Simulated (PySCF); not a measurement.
**C2H5ClO2Si: core-level calculation**

C2H5ClO2Si, computed with delta-SCF UKS PBE, pcX-2 on the ionised atom, pcseg-1 elsewhere, spin-free X2C (PySCF 2.14.0).

Figures and captions count atoms from 1; the log counts them from 0 in places.

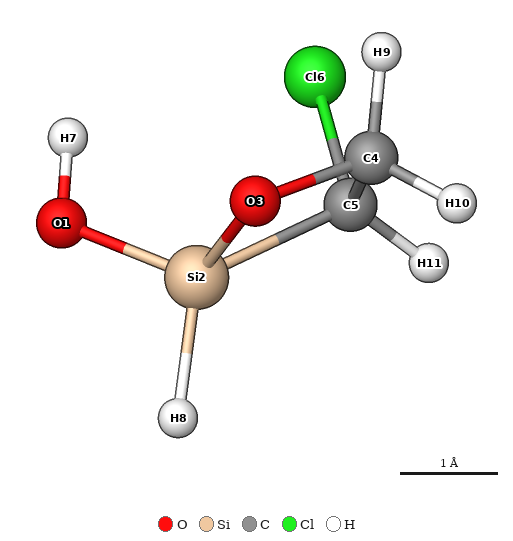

Figure 1. The structure as given in the input (ball-and-stick view, seen at a tilt; atoms are numbered from 1 in the order of the input).

### Input
```
{"job": {"kind": "xps", "xc": "PBE"}, "charge": 0, "multiplicity": 1}
O      2.313209    -0.191573     0.075559
Si     0.806194    -0.598507     0.585308
O     -0.206858    -1.389346    -0.507381
C     -1.177389    -0.335407    -0.559261
C     -0.523488     0.739733     0.328979
Cl     0.123054     2.138531    -0.592474
H      2.333674     0.478594    -0.619584
H      0.992205    -1.311641     1.867882
H     -1.340206     0.003942    -1.595297
H     -2.141702    -0.676285    -0.144153
H     -1.146541     1.133804     1.140709
```

The first line tells a small driver script what to run in PySCF; the rest is the geometry in Å.

Run on 1 CPU thread, shared host.

Command:
```bash
OMP_NUM_THREADS=1 python <driver script> task.json out
```

### What the program printed
```
ground state, core basis on atom 0 (O), 148 functions
  cycle   1  E = -980.53447018  |g| = 1.06e+00
  cycle   2  E = -979.55096489  |g| = 2.43e+00
  cycle   3  E = -980.72793892  |g| = 2.06e-01
  cycle   4  E = -980.73522423  |g| = 1.30e-01
  cycle   5  E = -980.73920499  |g| = 4.20e-02
  cycle   6  E = -980.73964540  |g| = 1.04e-02
  cycle   7  E = -980.73967122  |g| = 4.04e-03
  cycle   8  E = -980.73967217  |g| = 1.66e-03
  cycle   9  E = -980.73967388  |g| = 2.77e-04
  E(ground) = -980.73966683 Eh
hole in O 1s of atom 0
  cycle   1  E = -960.15571409  |g| = 2.25e+00
[... 107 cycles left out ...]
  cycle   1  E = -972.86089152  |g| = 1.67e+00
  cycle   2  E = -971.21186266  |g| = 2.02e+00
  cycle   3  E = -972.52669550  |g| = 1.32e+00
  cycle   4  E = -973.28491292  |g| = 2.51e-01
  cycle   5  E = -973.31223540  |g| = 1.84e-01
  cycle   6  E = -973.32596008  |g| = 5.94e-02
  cycle   7  E = -973.32727646  |g| = 2.10e-02
  cycle   8  E = -973.32743399  |g| = 9.44e-03
  cycle   9  E = -973.32747095  |g| = 1.88e-03
  cycle  10  E = -973.32747438  |g| = 3.90e-04
  E(ion) = -973.32735765 Eh   <S^2> = 0.7521   hole on atom = 1.001   binding energy = 205.969 eV
  2p3/2 = 205.219 eV   2p1/2 = 206.890 eV
```

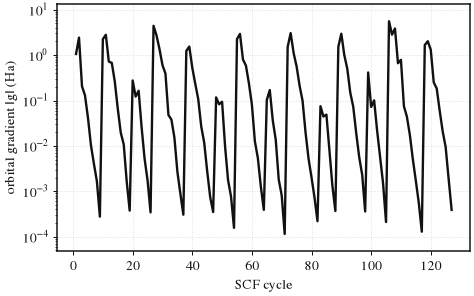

Figure 2. Convergence of the self-consistent field: orbital gradient |g| against the SCF cycle. All cycles printed in the log are drawn one after another.

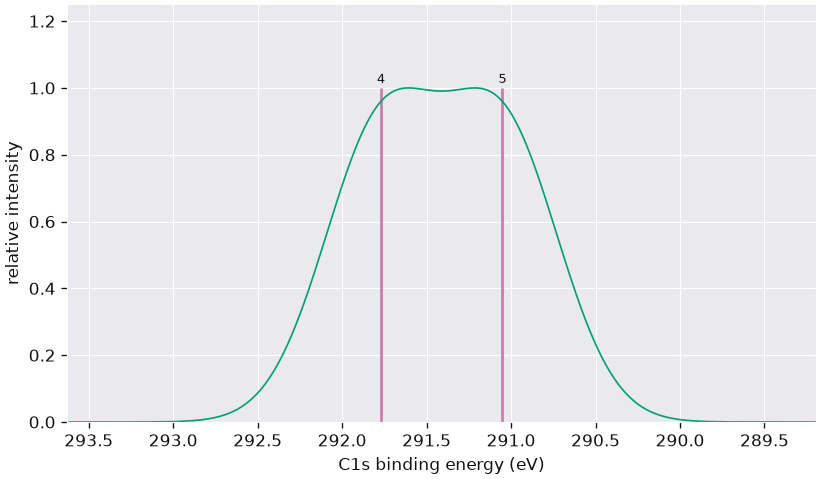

Figure 3. C1s binding energies by ΔSCF of the atoms computed, labelled by atom number, with a Gaussian envelope of 0.8 eV full width. They run from 291.05 eV (atom 5) to 291.77 eV (atom 4).

### Key numbers

| quantity | value |
| --- | --- |
| outcome | converged |
| wall time | 27 s |
| peak memory | 0.56 GiB |

Hardware: one thread of Arm Neoverse V1. The machine was shared with other jobs.
